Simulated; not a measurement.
Run report: AlH$_{2}$OF, molecular dynamics (part 1 of 3)

- system: AlH$_{2}$OF
- method: RKS PBE-D4/6-31G*

It belongs to a series of runs on one base structure; here: dynamics from the start. Figures and captions count atoms from 1; the log counts them from 0 in places.

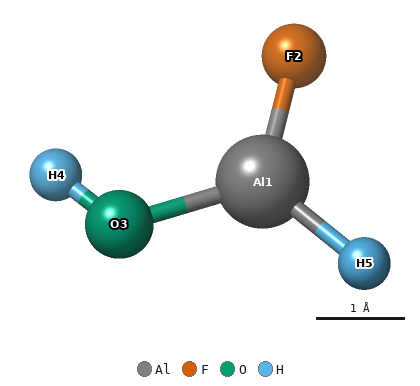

Figure 1. The input geometry (ball-and-stick view, seen at a tilt; atoms are numbered from 1 in the order of the input). Sticks mark near contacts. Bond lengths as drawn: Al–F 1.67 Å, Al–H 1.58 Å, Al–O 1.72 Å and H–O 0.97 Å.

**Input**
```yaml
crystal:
  periodic: [false, false, false]
  atoms:
    - { symbol: Al, position_ang: [-0.0559, -0.076621, -0.070127] }
    - { symbol: F, position_ang: [0.133796, -0.091994, 1.587684] }
    - { symbol: O, position_ang: [1.272494, -0.414899, -1.104796] }
    - { symbol: H, position_ang: [2.144385, -0.618529, -0.721235] }
    - { symbol: H, position_ang: [-1.462875, 0.250144, -0.716426] }
basis:
  gaussian: { orbitals: "6-31G*" }
hamiltonian:
  xc: pbe
  dispersion: d4
md:
  timestep: 0.25
  n_steps: 500
  ensemble: nvt_nose_hoover
  temperature: 300.0
  initial_velocities: maxwell_boltzmann
  seed: 839400
  nose_hoover: { tau: 300.0, chain_length: 3 }
```

Run as:
```bash
dft run input.yaml --threads 1 --pin off --max-ram 2048MiB --backend cpu --events-out ev --progress --plain --runs-dir out
```

**The program's output**
```
Engine: dft, aarch64-unknown-linux-gnu
Functional definition: PBE
  parameter kappa = 0.804
  parameter beta = 0.06672455060314922
  exchange = pbe_x(kappa = kappa, mu = beta*pi^2/3)
  correlation = pbe_c(beta = beta)
559 factors; their error is unknown
mean field evaluation 1: about -11379.4625 eV, gradient 6.8e1 eV
mean field evaluation 2: about -11319.4246 eV, gradient 1.7e2 eV
mean field evaluation 4: about -11386.7241 eV, gradient 1.9e1 eV
mean field evaluation 8: about -11387.2474 eV, gradient 1.2e-1 eV
mean field evaluation 16: about -11387.2265 eV, gradient 2.0e-5 eV
mean field -11387.22651607 eV, -418.4728559263 hartree, gradient 2.0e-5 eV, S^2 0.000000; 0 other end points of the search recorded, 0 dependent functions left out
the calculation of the forces begins
reference -11387.22656003 eV, -418.4728575417 hartree; 16, 16 occupied and 37, 37 virtual orbitals, 559 factors
md step     0: t =     0.00 fs  T =   300.0 K  F+E_penalty+E_count = -11387.28113575 eV  E_kin = 0.116334 eV  conserved = -11387.16480175 eV  (23 SCF iters)
these checks for a lower state are left out or cut short: starts, cluster_reference, orbital_swaps, neighbouring_geometries, increment
559 factors; their error is unknown
mean field -11387.22621998 eV, -418.4728450450 hartree, gradient 1.4e-5 eV, S^2 0.000000; 0 other end points of the search recorded, 0 dependent functions left out
the calculation of the forces begins
reference -11387.22626392 eV, -418.4728466598 hartree; 16, 16 occupied and 37, 37 virtual orbitals, 559 factors
md step     1: t =     0.25 fs  T =   299.3 K  F+E_penalty+E_count = -11387.28085394 eV  E_kin = 0.116055 eV  conserved = -11387.16479939 eV  (26 SCF iters)
[... from here on the SCF iterations and repeated set-up lines of each step are left out, up to the last step ...]
md step     2: t =     0.50 fs  T =   297.1 K  F+E_penalty+E_count = -11387.27998811 eV  E_kin = 0.115194 eV  conserved = -11387.16479453 eV  (27 SCF iters)
md step     3: t =     0.75 fs  T =   293.5 K  F+E_penalty+E_count = -11387.27861096 eV  E_kin = 0.113823 eV  conserved = -11387.16478769 eV  (27 SCF iters)
md step     4: t =     1.00 fs  T =   288.9 K  F+E_penalty+E_count = -11387.27682673 eV  E_kin = 0.112047 eV  conserved = -11387.16477963 eV  (27 SCF iters)
md step     5: t =     1.25 fs  T =   283.6 K  F+E_penalty+E_count = -11387.27475927 eV  E_kin = 0.109988 eV  conserved = -11387.16477129 eV  (27 SCF iters)
md step     6: t =     1.50 fs  T =   277.9 K  F+E_penalty+E_count = -11387.27253733 eV  E_kin = 0.107774 eV  conserved = -11387.16476366 eV  (27 SCF iters)
md step     7: t =     1.75 fs  T =   272.1 K  F+E_penalty+E_count = -11387.27027922 eV  E_kin = 0.105522 eV  conserved = -11387.16475760 eV  (26 SCF iters)
md step     8: t =     2.00 fs  T =   266.5 K  F+E_penalty+E_count = -11387.26807920 eV  E_kin = 0.103326 eV  conserved = -11387.16475379 eV  (21 SCF iters)
md step     9: t =     2.25 fs  T =   261.1 K  F+E_penalty+E_count = -11387.26599731 eV  E_kin = 0.101245 eV  conserved = -11387.16475251 eV  (22 SCF iters)
md step    10: t =     2.50 fs  T =   256.1 K  F+E_penalty+E_count = -11387.26405487 eV  E_kin = 0.099301 eV  conserved = -11387.16475361 eV  (21 SCF iters)
md step    11: t =     2.75 fs  T =   251.4 K  F+E_penalty+E_count = -11387.26223597 eV  E_kin = 0.097480 eV  conserved = -11387.16475675 eV  (21 SCF iters)
md step    12: t =     3.00 fs  T =   246.9 K  F+E_penalty+E_count = -11387.26049425 eV  E_kin = 0.095734 eV  conserved = -11387.16476113 eV  (27 SCF iters)
md step    13: t =     3.25 fs  T =   242.4 K  F+E_penalty+E_count = -11387.25876441 eV  E_kin = 0.093999 eV  conserved = -11387.16476592 eV  (26 SCF iters)
md step    14: t =     3.50 fs  T =   237.8 K  F+E_penalty+E_count = -11387.25697557 eV  E_kin = 0.092206 eV  conserved = -11387.16477018 eV  (26 SCF iters)
md step    15: t =     3.75 fs  T =   232.8 K  F+E_penalty+E_count = -11387.25506508 eV  E_kin = 0.090293 eV  conserved = -11387.16477319 eV  (26 SCF iters)
md step    16: t =     4.00 fs  T =   227.5 K  F+E_penalty+E_count = -11387.25298984 eV  E_kin = 0.088216 eV  conserved = -11387.16477447 eV  (27 SCF iters)
md step    17: t =     4.25 fs  T =   221.7 K  F+E_penalty+E_count = -11387.25073416 eV  E_kin = 0.085962 eV  conserved = -11387.16477378 eV  (26 SCF iters)
md step    18: t =     4.50 fs  T =   215.4 K  F+E_penalty+E_count = -11387.24831318 eV  E_kin = 0.083544 eV  conserved = -11387.16477122 eV  (25 SCF iters)
md step    19: t =     4.75 fs  T =   208.9 K  F+E_penalty+E_count = -11387.24577172 eV  E_kin = 0.081007 eV  conserved = -11387.16476709 eV  (26 SCF iters)
md step    20: t =     5.00 fs  T =   202.2 K  F+E_penalty+E_count = -11387.24317910 eV  E_kin = 0.078419 eV  conserved = -11387.16476192 eV  (21 SCF iters)
md step    21: t =     5.25 fs  T =   195.6 K  F+E_penalty+E_count = -11387.24062094 eV  E_kin = 0.075867 eV  conserved = -11387.16475636 eV  (21 SCF iters)
md step    22: t =     5.50 fs  T =   189.4 K  F+E_penalty+E_count = -11387.23818905 eV  E_kin = 0.073441 eV  conserved = -11387.16475102 eV  (20 SCF iters)
md step    23: t =     5.75 fs  T =   183.7 K  F+E_penalty+E_count = -11387.23597096 eV  E_kin = 0.071228 eV  conserved = -11387.16474656 eV  (21 SCF iters)
md step    24: t =     6.00 fs  T =   178.7 K  F+E_penalty+E_count = -11387.23403968 eV  E_kin = 0.069300 eV  conserved = -11387.16474350 eV  (21 SCF iters)
md step    25: t =     6.25 fs  T =   174.6 K  F+E_penalty+E_count = -11387.23244517 eV  E_kin = 0.067707 eV  conserved = -11387.16474226 eV  (20 SCF iters)
md step    26: t =     6.50 fs  T =   171.4 K  F+E_penalty+E_count = -11387.23120800 eV  E_kin = 0.066470 eV  conserved = -11387.16474304 eV  (20 SCF iters)
md step    27: t =     6.75 fs  T =   169.1 K  F+E_penalty+E_count = -11387.23031578 eV  E_kin = 0.065575 eV  conserved = -11387.16474589 eV  (20 SCF iters)
md step    28: t =     7.00 fs  T =   167.6 K  F+E_penalty+E_count = -11387.22972265 eV  E_kin = 0.064978 eV  conserved = -11387.16475064 eV  (20 SCF iters)
md step    29: t =     7.25 fs  T =   166.6 K  F+E_penalty+E_count = -11387.22935194 eV  E_kin = 0.064601 eV  conserved = -11387.16475694 eV  (20 SCF iters)
md step    30: t =     7.50 fs  T =   165.9 K  F+E_penalty+E_count = -11387.22910183 eV  E_kin = 0.064344 eV  conserved = -11387.16476428 eV  (20 SCF iters)
md step    31: t =     7.75 fs  T =   165.3 K  F+E_penalty+E_count = -11387.22885379 eV  E_kin = 0.064089 eV  conserved = -11387.16477200 eV  (20 SCF iters)
md step    32: t =     8.00 fs  T =   164.3 K  F+E_penalty+E_count = -11387.22848309 eV  E_kin = 0.063712 eV  conserved = -11387.16477937 eV  (20 SCF iters)
md step    33: t =     8.25 fs  T =   162.7 K  F+E_penalty+E_count = -11387.22787067 eV  E_kin = 0.063094 eV  conserved = -11387.16478563 eV  (20 SCF iters)
md step    34: t =     8.50 fs  T =   160.2 K  F+E_penalty+E_count = -11387.22691530 eV  E_kin = 0.062135 eV  conserved = -11387.16479006 eV  (20 SCF iters)
md step    35: t =     8.75 fs  T =   156.7 K  F+E_penalty+E_count = -11387.22554478 eV  E_kin = 0.060763 eV  conserved = -11387.16479213 eV  (20 SCF iters)
md step    36: t =     9.00 fs  T =   152.0 K  F+E_penalty+E_count = -11387.22372469 eV  E_kin = 0.058944 eV  conserved = -11387.16479144 eV  (20 SCF iters)
md step    37: t =     9.25 fs  T =   146.2 K  F+E_penalty+E_count = -11387.22146399 eV  E_kin = 0.056688 eV  conserved = -11387.16478811 eV  (20 SCF iters)
md step    38: t =     9.50 fs  T =   139.4 K  F+E_penalty+E_count = -11387.21881498 eV  E_kin = 0.054045 eV  conserved = -11387.16478225 eV  (20 SCF iters)
md step    39: t =     9.75 fs  T =   131.8 K  F+E_penalty+E_count = -11387.21586939 eV  E_kin = 0.051108 eV  conserved = -11387.16477452 eV  (20 SCF iters)
md step    40: t =    10.00 fs  T =   123.8 K  F+E_penalty+E_count = -11387.21274850 eV  E_kin = 0.047997 eV  conserved = -11387.16476579 eV  (20 SCF iters)
md step    41: t =    10.25 fs  T =   115.7 K  F+E_penalty+E_count = -11387.20958955 eV  E_kin = 0.044848 eV  conserved = -11387.16475706 eV  (21 SCF iters)
md step    42: t =    10.50 fs  T =   107.8 K  F+E_penalty+E_count = -11387.20652996 eV  E_kin = 0.041796 eV  conserved = -11387.16474934 eV  (20 SCF iters)
md step    43: t =    10.75 fs  T =   100.5 K  F+E_penalty+E_count = -11387.20369140 eV  E_kin = 0.038965 eV  conserved = -11387.16474348 eV  (24 SCF iters)
md step    44: t =    11.00 fs  T =    94.0 K  F+E_penalty+E_count = -11387.20116649 eV  E_kin = 0.036444 eV  conserved = -11387.16474006 eV  (20 SCF iters)
md step    45: t =    11.25 fs  T =    88.4 K  F+E_penalty+E_count = -11387.19900982 eV  E_kin = 0.034289 eV  conserved = -11387.16473922 eV  (20 SCF iters)
md step    46: t =    11.50 fs  T =    83.8 K  F+E_penalty+E_count = -11387.19723527 eV  E_kin = 0.032513 eV  conserved = -11387.16474081 eV  (21 SCF iters)
md step    47: t =    11.75 fs  T =    80.2 K  F+E_penalty+E_count = -11387.19581904 eV  E_kin = 0.031094 eV  conserved = -11387.16474424 eV  (20 SCF iters)
md step    48: t =    12.00 fs  T =    77.3 K  F+E_penalty+E_count = -11387.19470856 eV  E_kin = 0.029980 eV  conserved = -11387.16474871 eV  (20 SCF iters)
md step    49: t =    12.25 fs  T =    75.0 K  F+E_penalty+E_count = -11387.19383468 eV  E_kin = 0.029102 eV  conserved = -11387.16475334 eV  (20 SCF iters)
md step    50: t =    12.50 fs  T =    73.2 K  F+E_penalty+E_count = -11387.19312544 eV  E_kin = 0.028390 eV  conserved = -11387.16475733 eV  (20 SCF iters)
md step    51: t =    12.75 fs  T =    71.6 K  F+E_penalty+E_count = -11387.19251882 eV  E_kin = 0.027781 eV  conserved = -11387.16476003 eV  (20 SCF iters)
md step    52: t =    13.00 fs  T =    70.2 K  F+E_penalty+E_count = -11387.19197270 eV  E_kin = 0.027235 eV  conserved = -11387.16476110 eV  (20 SCF iters)
md step    53: t =    13.25 fs  T =    68.9 K  F+E_penalty+E_count = -11387.19147067 eV  E_kin = 0.026734 eV  conserved = -11387.16476044 eV  (20 SCF iters)
md step    54: t =    13.50 fs  T =    67.8 K  F+E_penalty+E_count = -11387.19102342 eV  E_kin = 0.026290 eV  conserved = -11387.16475826 eV  (20 SCF iters)
md step    55: t =    13.75 fs  T =    66.9 K  F+E_penalty+E_count = -11387.19066567 eV  E_kin = 0.025936 eV  conserved = -11387.16475497 eV  (20 SCF iters)
md step    56: t =    14.00 fs  T =    66.3 K  F+E_penalty+E_count = -11387.19044986 eV  E_kin = 0.025725 eV  conserved = -11387.16475112 eV  (20 SCF iters)
md step    57: t =    14.25 fs  T =    66.3 K  F+E_penalty+E_count = -11387.19043739 eV  E_kin = 0.025717 eV  conserved = -11387.16474731 eV  (20 SCF iters)
md step    58: t =    14.50 fs  T =    67.0 K  F+E_penalty+E_count = -11387.19068891 eV  E_kin = 0.025973 eV  conserved = -11387.16474416 eV  (20 SCF iters)
md step    59: t =    14.75 fs  T =    68.4 K  F+E_penalty+E_count = -11387.19125475 eV  E_kin = 0.026542 eV  conserved = -11387.16474217 eV  (20 SCF iters)
md step    60: t =    15.00 fs  T =    70.8 K  F+E_penalty+E_count = -11387.19216665 eV  E_kin = 0.027455 eV  conserved = -11387.16474180 eV  (20 SCF iters)
md step    61: t =    15.25 fs  T =    74.1 K  F+E_penalty+E_count = -11387.19343115 eV  E_kin = 0.028719 eV  conserved = -11387.16474316 eV  (20 SCF iters)
md step    62: t =    15.50 fs  T =    78.2 K  F+E_penalty+E_count = -11387.19502614 eV  E_kin = 0.030312 eV  conserved = -11387.16474638 eV  (20 SCF iters)
md step    63: t =    15.75 fs  T =    83.0 K  F+E_penalty+E_count = -11387.19689970 eV  E_kin = 0.032182 eV  conserved = -11387.16475132 eV  (20 SCF iters)
md step    64: t =    16.00 fs  T =    88.3 K  F+E_penalty+E_count = -11387.19897218 eV  E_kin = 0.034249 eV  conserved = -11387.16475769 eV  (17 SCF iters)
md step    65: t =    16.25 fs  T =    93.9 K  F+E_penalty+E_count = -11387.20114116 eV  E_kin = 0.036412 eV  conserved = -11387.16476501 eV  (20 SCF iters)
md step    66: t =    16.50 fs  T =    99.4 K  F+E_penalty+E_count = -11387.20328885 eV  E_kin = 0.038554 eV  conserved = -11387.16477263 eV  (20 SCF iters)
md step    67: t =    16.75 fs  T =   104.6 K  F+E_penalty+E_count = -11387.20529207 eV  E_kin = 0.040552 eV  conserved = -11387.16478004 eV  (20 SCF iters)
md step    68: t =    17.00 fs  T =   109.1 K  F+E_penalty+E_count = -11387.20703261 eV  E_kin = 0.042288 eV  conserved = -11387.16478637 eV  (24 SCF iters)
md step    69: t =    17.25 fs  T =   112.6 K  F+E_penalty+E_count = -11387.20840929 eV  E_kin = 0.043662 eV  conserved = -11387.16479098 eV  (20 SCF iters)
md step    70: t =    17.50 fs  T =   115.0 K  F+E_penalty+E_count = -11387.20934847 eV  E_kin = 0.044600 eV  conserved = -11387.16479334 eV  (20 SCF iters)
md step    71: t =    17.75 fs  T =   116.2 K  F+E_penalty+E_count = -11387.20981287 eV  E_kin = 0.045067 eV  conserved = -11387.16479305 eV  (20 SCF iters)
md step    72: t =    18.00 fs  T =   116.2 K  F+E_penalty+E_count = -11387.20980728 eV  E_kin = 0.045067 eV  conserved = -11387.16479003 eV  (20 SCF iters)
md step    73: t =    18.25 fs  T =   115.1 K  F+E_penalty+E_count = -11387.20937991 eV  E_kin = 0.044647 eV  conserved = -11387.16478456 eV  (20 SCF iters)
md step    74: t =    18.50 fs  T =   113.2 K  F+E_penalty+E_count = -11387.20861861 eV  E_kin = 0.043896 eV  conserved = -11387.16477706 eV  (20 SCF iters)
md step    75: t =    18.75 fs  T =   110.7 K  F+E_penalty+E_count = -11387.20764256 eV  E_kin = 0.042930 eV  conserved = -11387.16476841 eV  (18 SCF iters)
md step    76: t =    19.00 fs  T =   108.0 K  F+E_penalty+E_count = -11387.20658907 eV  E_kin = 0.041888 eV  conserved = -11387.16475961 eV  (17 SCF iters)
md step    77: t =    19.25 fs  T =   105.5 K  F+E_penalty+E_count = -11387.20559794 eV  E_kin = 0.040907 eV  conserved = -11387.16475168 eV  (17 SCF iters)
md step    78: t =    19.50 fs  T =   103.4 K  F+E_penalty+E_count = -11387.20479492 eV  E_kin = 0.040112 eV  conserved = -11387.16474556 eV  (17 SCF iters)
md step    79: t =    19.75 fs  T =   102.1 K  F+E_penalty+E_count = -11387.20427700 eV  E_kin = 0.039600 eV  conserved = -11387.16474190 eV  (18 SCF iters)
md step    80: t =    20.00 fs  T =   101.7 K  F+E_penalty+E_count = -11387.20410183 eV  E_kin = 0.039428 eV  conserved = -11387.16474107 eV  (18 SCF iters)
md step    81: t =    20.25 fs  T =   102.1 K  F+E_penalty+E_count = -11387.20428257 eV  E_kin = 0.039609 eV  conserved = -11387.16474296 eV  (18 SCF iters)
md step    82: t =    20.50 fs  T =   103.4 K  F+E_penalty+E_count = -11387.20478954 eV  E_kin = 0.040114 eV  conserved = -11387.16474706 eV  (18 SCF iters)
md step    83: t =    20.75 fs  T =   105.4 K  F+E_penalty+E_count = -11387.20555777 eV  E_kin = 0.040879 eV  conserved = -11387.16475261 eV  (17 SCF iters)
md step    84: t =    21.00 fs  T =   107.8 K  F+E_penalty+E_count = -11387.20649913 eV  E_kin = 0.041817 eV  conserved = -11387.16475868 eV  (17 SCF iters)
md step    85: t =    21.25 fs  T =   110.5 K  F+E_penalty+E_count = -11387.20751701 eV  E_kin = 0.042831 eV  conserved = -11387.16476432 eV  (17 SCF iters)
md step    86: t =    21.50 fs  T =   113.0 K  F+E_penalty+E_count = -11387.20852104 eV  E_kin = 0.043834 eV  conserved = -11387.16476877 eV  (17 SCF iters)
md step    87: t =    21.75 fs  T =   115.4 K  F+E_penalty+E_count = -11387.20943954 eV  E_kin = 0.044752 eV  conserved = -11387.16477146 eV  (18 SCF iters)
md step    88: t =    22.00 fs  T =   117.4 K  F+E_penalty+E_count = -11387.21022839 eV  E_kin = 0.045543 eV  conserved = -11387.16477213 eV  (17 SCF iters)
md step    89: t =    22.25 fs  T =   119.1 K  F+E_penalty+E_count = -11387.21087508 eV  E_kin = 0.046194 eV  conserved = -11387.16477083 eV  (18 SCF iters)
md step    90: t =    22.50 fs  T =   120.5 K  F+E_penalty+E_count = -11387.21139819 eV  E_kin = 0.046723 eV  conserved = -11387.16476790 eV  (18 SCF iters)
md step    91: t =    22.75 fs  T =   121.7 K  F+E_penalty+E_count = -11387.21184245 eV  E_kin = 0.047174 eV  conserved = -11387.16476384 eV  (18 SCF iters)
md step    92: t =    23.00 fs  T =   122.8 K  F+E_penalty+E_count = -11387.21227093 eV  E_kin = 0.047610 eV  conserved = -11387.16475927 eV  (17 SCF iters)
md step    93: t =    23.25 fs  T =   124.0 K  F+E_penalty+E_count = -11387.21275517 eV  E_kin = 0.048102 eV  conserved = -11387.16475484 eV  (18 SCF iters)
md step    94: t =    23.50 fs  T =   125.6 K  F+E_penalty+E_count = -11387.21336475 eV  E_kin = 0.048719 eV  conserved = -11387.16475116 eV  (18 SCF iters)
md step    95: t =    23.75 fs  T =   127.7 K  F+E_penalty+E_count = -11387.21415739 eV  E_kin = 0.049517 eV  conserved = -11387.16474877 eV  (25 SCF iters)
md step    96: t =    24.00 fs  T =   130.3 K  F+E_penalty+E_count = -11387.21517056 eV  E_kin = 0.050534 eV  conserved = -11387.16474805 eV  (17 SCF iters)
md step    97: t =    24.25 fs  T =   133.5 K  F+E_penalty+E_count = -11387.21641537 eV  E_kin = 0.051782 eV  conserved = -11387.16474921 eV  (18 SCF iters)
md step    98: t =    24.50 fs  T =   137.3 K  F+E_penalty+E_count = -11387.21787311 eV  E_kin = 0.053240 eV  conserved = -11387.16475226 eV  (17 SCF iters)
md step    99: t =    24.75 fs  T =   141.5 K  F+E_penalty+E_count = -11387.21949492 eV  E_kin = 0.054861 eV  conserved = -11387.16475705 eV  (17 SCF iters)
md step   100: t =    25.00 fs  T =   145.9 K  F+E_penalty+E_count = -11387.22120445 eV  E_kin = 0.056568 eV  conserved = -11387.16476323 eV  (17 SCF iters)
md step   101: t =    25.25 fs  T =   150.3 K  F+E_penalty+E_count = -11387.22290345 eV  E_kin = 0.058264 eV  conserved = -11387.16477029 eV  (17 SCF iters)
md step   102: t =    25.50 fs  T =   154.3 K  F+E_penalty+E_count = -11387.22447992 eV  E_kin = 0.059838 eV  conserved = -11387.16477757 eV  (20 SCF iters)
md step   103: t =    25.75 fs  T =   157.8 K  F+E_penalty+E_count = -11387.22581834 eV  E_kin = 0.061174 eV  conserved = -11387.16478440 eV  (20 SCF iters)
md step   104: t =    26.00 fs  T =   160.3 K  F+E_penalty+E_count = -11387.22681090 eV  E_kin = 0.062165 eV  conserved = -11387.16479001 eV  (20 SCF iters)
md step   105: t =    26.25 fs  T =   161.8 K  F+E_penalty+E_count = -11387.22736912 eV  E_kin = 0.062725 eV  conserved = -11387.16479376 eV  (20 SCF iters)
md step   106: t =    26.50 fs  T =   161.9 K  F+E_penalty+E_count = -11387.22743424 eV  E_kin = 0.062793 eV  conserved = -11387.16479514 eV  (21 SCF iters)
md step   107: t =    26.75 fs  T =   160.8 K  F+E_penalty+E_count = -11387.22698528 eV  E_kin = 0.062350 eV  conserved = -11387.16479385 eV  (21 SCF iters)
md step   108: t =    27.00 fs  T =   158.4 K  F+E_penalty+E_count = -11387.22604362 eV  E_kin = 0.061417 eV  conserved = -11387.16478988 eV  (20 SCF iters)
md step   109: t =    27.25 fs  T =   154.9 K  F+E_penalty+E_count = -11387.22467292 eV  E_kin = 0.060058 eV  conserved = -11387.16478355 eV  (21 SCF iters)
md step   110: t =    27.50 fs  T =   150.5 K  F+E_penalty+E_count = -11387.22297410 eV  E_kin = 0.058371 eV  conserved = -11387.16477547 eV  (20 SCF iters)
md step   111: t =    27.75 fs  T =   145.7 K  F+E_penalty+E_count = -11387.22107536 eV  E_kin = 0.056486 eV  conserved = -11387.16476651 eV  (20 SCF iters)
md step   112: t =    28.00 fs  T =   140.7 K  F+E_penalty+E_count = -11387.21911851 eV  E_kin = 0.054543 eV  conserved = -11387.16475768 eV  (20 SCF iters)
md step   113: t =    28.25 fs  T =   135.8 K  F+E_penalty+E_count = -11387.21724292 eV  E_kin = 0.052679 eV  conserved = -11387.16475000 eV  (20 SCF iters)
```

Run time: the PBE-D4/6-31G* dynamics run behind this (5 atoms in its input) took 13 min of wall time on one thread of Arm Neoverse N1, with a peak memory of 0.096 GiB. The host was shared, so the time is rough. The program was a development build.
